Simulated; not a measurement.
# Electron bands of In₂S₃

A single layer of In₂S₃ with a hexagonal cell, 6.4 Å from its lowest to its highest nuclei; a = 3.928 Å in the plane. The plot shows bands taken from a PBE calculation by the program (a plane-wave cutoff of 420 eV and 6 × 6 × 1 k-points). Dots are the computed points. Zero is the top of the valence band.

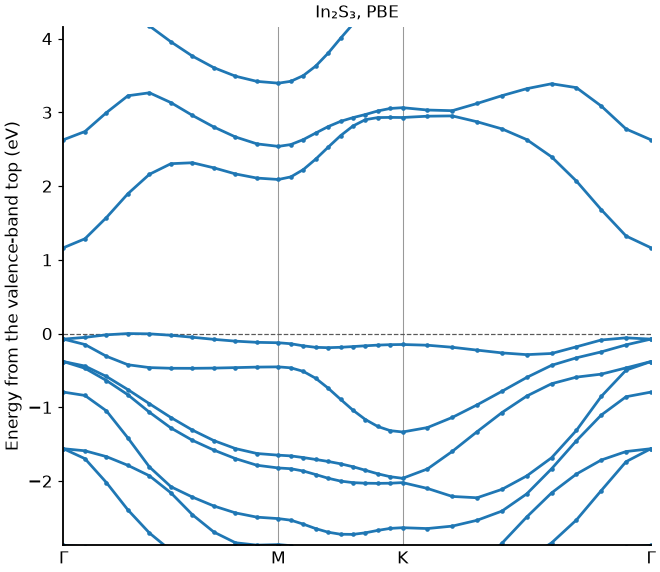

On the lines shown, the highest filled state is between Γ and M (about 30 % of the way from Γ), the lowest empty one at Γ. The gap between them is 1.16 eV and indirect; the smallest vertical gap is 1.24 eV, at Γ. PBE as a rule gives too small a gap, so the measured one is probably larger. Spin–orbit coupling is left out.

Measured cost: 7 s on 4 threads of Arm Neoverse V2, shared host (SCF and bands, PBE, In2S3, 5 atoms, k-mesh 6×6×1, cutoff 420 eV).
